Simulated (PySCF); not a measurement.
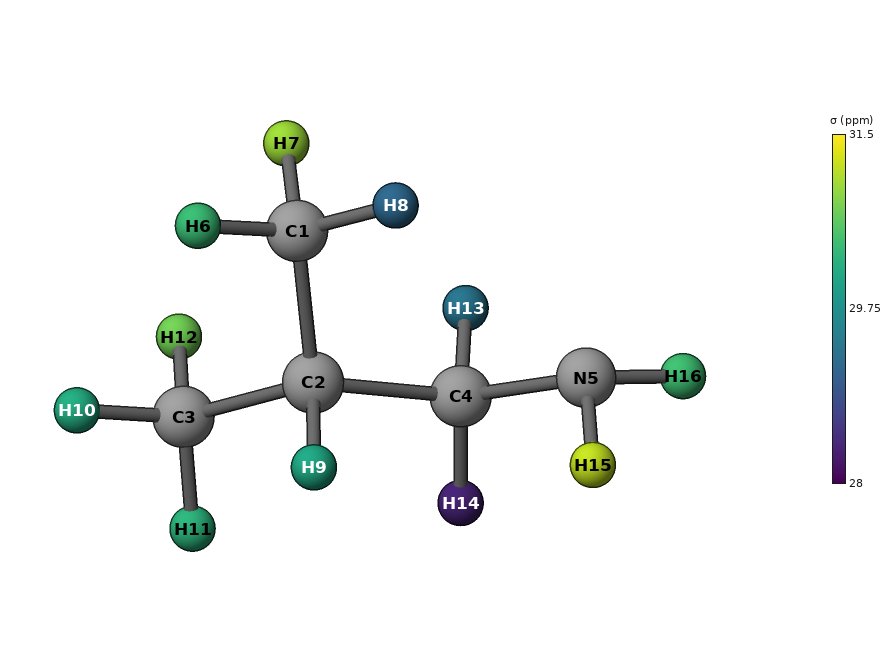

Atoms are coloured by their isotropic NMR shieldings (H only, the others grey). The geometry was computed by an optimisation with PBE0-D3(BJ)/def2-SVP. No frequency run is at hand to confirm it as a minimum. Level of theory: GIAO PBE0/pcSseg-1 NMR shielding, non-relativistic, IEF-PCM tetrahydrofuran (PySCF 2.14.0).

> Which H atom is the most shielded (lowest chemical shift)?

H15 (31.18 ppm).

> Which H atom is the least shielded (highest chemical shift)?

H14 (28.36 ppm).

> How wide is the range of H shifts?

2.82 ppm.

List the isotropic NMR shieldings of the H atoms.

| atom | σ (ppm) |
| --- | --- |
| H6 | 30.39 |
| H7 | 30.98 |
| H8 | 29.18 |
| H9 | 30.09 |
| H10 | 30.17 |
| H11 | 30.27 |
| H12 | 30.76 |
| H13 | 29.36 |
| H14 | 28.36 |
| H15 | 31.18 |
| H16 | 30.42 |

The PBE0/pcSseg-1 NMR shielding run behind this (16 atoms in its input) took 9.4 s on one thread of Intel Xeon 6975P-C, with a peak memory of 0.79 GiB. The host was shared with other jobs.
